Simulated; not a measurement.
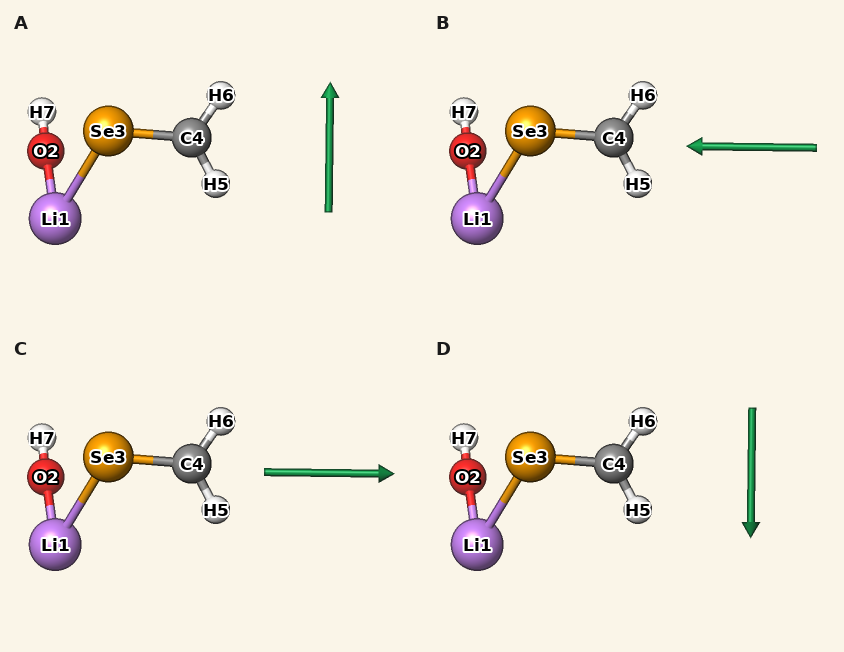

The same molecule four times, each with an arrow. Computed geometry: PBE0-D4/def2-TZVP optimisation. No frequency run is at hand to confirm it as a minimum. Method: RKS PBE0-D4/def2-TZVP.

### Which arrow points along the dipole moment, from the negative to the positive end?

D. The dipole moment is 3.30 D; it points from the side of H6 to the side of Li1 (the outermost atoms at the two ends).

Run time: the PBE0-D4/def2-TZVP run behind this (7 atoms in its input) took 63 s on 2 threads of Arm Neoverse V2. The host was shared with other jobs. The program was a development build.
